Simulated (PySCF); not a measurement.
# CH4ClGe (SMILES [CH3][GeH][Cl]) at 3 levels

Wanted: a comparison of 3 runs (UCCSD(T)/STO-3G, UCCSD(T)/3-21G, UCCSD(T)/6-31G*) of CH4ClGe. Input form: a Python script.

The calculation is run with PySCF 2.14.0.

### Step 1. The structure to begin with

CH4ClGe has 7 atoms, charge 0, and is taken as a doublet. SMILES: `[CH3][GeH][Cl]`. Geometry: relaxed at PBE0-D4/def2-TZVP.

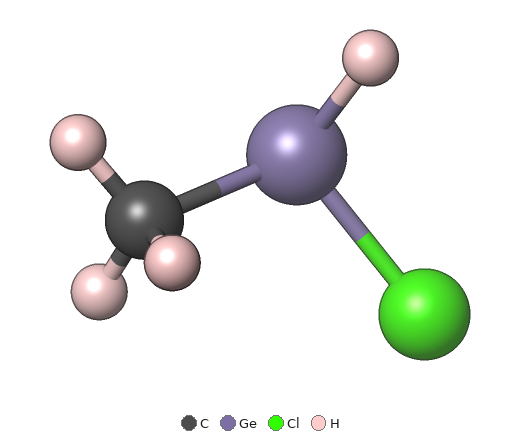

The structure, seen from a chosen angle (carbon dark grey, germanium purple, chlorine green, hydrogen pink).

### Step 2. A single-point energy at UCCSD(T)/STO-3G (run 1)

The input, calc.py:

```python
from pyscf import gto, cc

mol = gto.M(
    atom=[
    ('C', (-0.733100, 0.438400, -0.261900)),
    ('Ge', (0.705400, -0.885500, -0.183100)),
    ('Cl', (1.017000, -1.361700, 1.909500)),
    ('H', (-0.433400, 1.314500, 0.317300)),
    ('H', (-1.646200, 0.021400, 0.160800)),
    ('H', (-0.909900, 0.729400, -1.298200)),
    ('H', (2.061400, -0.324500, -0.690100)),
],
    max_memory=1860,
    spin=1,
    verbose=3,
    basis='sto-3g',
)

mf = mol.UHF()
mf.conv_tol = 1e-10
mf.kernel()
if not mf.converged:
    mf = mf.newton().run(mf.mo_coeff, mf.mo_occ)

mycc = cc.CCSD(mf, frozen=15)
mycc.kernel()
e_t = mycc.ccsd_t()
energy = mycc.e_tot + e_t
print('E = %.10f Eh' % energy)
```

On the command line:

```console
OMP_NUM_THREADS=1 python calc.py
```

What it wrote:

```text
converged SCF energy = -2546.10148017446  <S^2> = 0.75134788  2S+1 = 2.0013474
E(UCCSD) = -2546.215933387493  E_corr = -0.1144532130284319
UCCSD(T) correction = -0.00107654791002091
E = -2546.2170099354 Eh
```

Run time: 1.5 s. Hardware: 1 thread of Arm Neoverse V1, shared host; peak memory 0.13 GiB.

### Step 3. The energy at UCCSD(T)/3-21G (run 2)

The input, run.py:

```python
from pyscf import gto, scf, cc

mol = gto.Mole()
mol.atom = '''
C   -0.733100   0.438400  -0.261900
Ge   0.705400  -0.885500  -0.183100
Cl   1.017000  -1.361700   1.909500
H   -0.433400   1.314500   0.317300
H   -1.646200   0.021400   0.160800
H   -0.909900   0.729400  -1.298200
H    2.061400  -0.324500  -0.690100
'''
mol.max_memory = 1860
mol.basis = '3-21g'
mol.spin = 1
mol.verbose = 4
mol.build()

mf = scf.UHF(mol)
mf.conv_tol = 1e-10
mf.kernel()
if not mf.converged:
    mf = mf.newton().run(mf.mo_coeff, mf.mo_occ)

mycc = cc.CCSD(mf, frozen=15)
mycc.kernel()
e_t = mycc.ccsd_t()
energy = mycc.e_tot + e_t
print('E = %.10f Eh' % energy)
```

On the command line:

```console
OMP_NUM_THREADS=1 python run.py
```

What it wrote:

```text
PySCF version 2.14.0

[... 95 lines left out ...]
converged SCF energy = -2562.63934298792  <S^2> = 0.75188147  2S+1 = 2.0018806
[... 12 lines left out ...]
Init t2, MP2 energy = -0.177930674211545
[... 14 lines left out ...]
UCCSD converged
[... 2 lines left out ...]
E = -2562.8523100941 Eh
```

Wall time 9.6 s (1 thread of Arm Neoverse V1, shared host); peak memory 0.19 GiB.

### Step 4. A single-point energy at UCCSD(T)/6-31G(d) (spherical functions) (run 3)

The input, calc.py:

```python
from pyscf import gto, cc

mol = gto.Mole()
mol.atom = '''
C     -1.385358     0.828456    -0.494919
Ge     1.333013    -1.673352    -0.346009
Cl     1.921851    -2.573240     3.608432
H     -0.819007     2.484045     0.599610
H     -3.110867     0.040440     0.303868
H     -1.719462     1.378366    -2.453242
H      3.895481    -0.613216    -1.304100
'''
mol.verbose = 3
mol.unit = 'bohr'
mol.max_memory = 1860
mol.spin = 1
mol.basis = '6-31g*'
mol.build()

myscf = mol.UHF()
myscf.conv_tol = 1e-10
myscf.kernel()
if not myscf.converged:
    myscf = myscf.newton().run(myscf.mo_coeff, myscf.mo_occ)

mycc = cc.CCSD(myscf, frozen=15)
mycc.kernel()
e_t = mycc.ccsd_t()
e_final = mycc.e_tot + e_t
print('E = %.10f Eh' % e_final)
```

On the command line:

```console
OMP_NUM_THREADS=1 python calc.py
```

What it wrote:

```text
converged SCF energy = -2574.76948013595  <S^2> = 0.75349402  2S+1 = 2.003491
E(UCCSD) = -2575.283419021389  E_corr = -0.5139388854431216
UCCSD(T) correction = -0.0120186804841422
E = -2575.2954377019 Eh
```

Run time: 65 s. Hardware: 1 thread of Arm Neoverse V1, shared host; peak memory 0.59 GiB.

### Step 5. All runs side by side

```csv
run,level,energy (Eh),dipole moment (D) of the reference,HOMO energy (eV),LUMO energy (eV),wall time
1,UCCSD(T)/STO-3G,-2546.217010,3.39,-7.15,4.08,1.5 s
2,UCCSD(T)/3-21G,-2562.852310,3.77,-9.10,0.52,9.6 s
3,UCCSD(T)/6-31G* (spherical functions),-2575.295438,2.95,-9.12,0.79,65 s
```

### Step 6. Results

| quantity | value |
| --- | --- |
| run 3: total energy | -2575.29544 Eh |
| run 3: dipole moment (Hartree–Fock density) | 2.95 D |
| run 3: HOMO energy (Hartree–Fock orbitals) (highest over α and β) | -9.12 eV |
| run 3: LUMO energy (Hartree–Fock orbitals) (lowest over α and β) | 0.79 eV |
| run 3: correlation energy (15 core orbitals frozen) | -526.0 mEh |
| run 3: (T) correction | -12.02 mEh |
| run 3: ⟨S²⟩ of the reference determinant | 0.753 |
| run 3: T1 diagnostic | 0.011 |

**Reading.** In run 1 the basis is minimal, so the values are rough. All runs together took 77 s, the longest 65 s.
